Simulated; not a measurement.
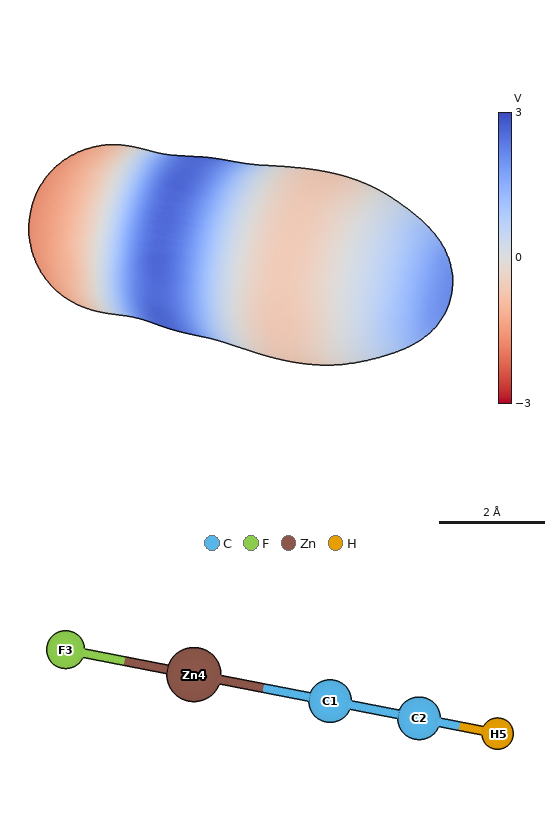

*C₂HFZn. The molecular electrostatic potential painted on the density surface at 0.002 e/bohr³, seen at a tilt; red is negative and blue positive. The bare structure is drawn below in the same view.*

Geometry: PBE0-D3(BJ)/pcseg-1.

All numbers below come from isolated molecule in a Gaussian basis; Kohn-Sham density functional theory, functional PBE0.

Input

```
crystal:
  periodic: [false, false, false]
  atoms:
    - symbol: C
      position_ang: [0.000000, 0.000000, -0.394119]
    - symbol: C
      position_ang: [0.000000, 0.000000, -1.608879]
    - symbol: F
      position_ang: [0.000000, 0.000000, 3.218145]
    - symbol: Zn
      position_ang: [0.000000, 0.000000, 1.466468]
    - symbol: H
      position_ang: [0.000000, 0.000000, -2.681614]
basis:
  gaussian: {orbitals: def2-TZVPD}
hamiltonian: {xc: {name: PBE0}}
output: {forces: true, orbitals: {seedname: orbitals}}
```

Command:

```sh
dft run input.yaml --threads 1 --pin off --max-ram 2610MiB --events-out events.jsonl --progress --plain --runs-dir runs
```

Question: Where is the surface potential most negative and most positive?

Answer: The most negative region (about −1.6 V) lies over F3, the most positive (about +2.6 V) over Zn4.

Timing: the run behind this (5 atoms in its input) needed 8.4 s on one thread of Arm Neoverse V2. The host was shared with other jobs. The program was a development build.
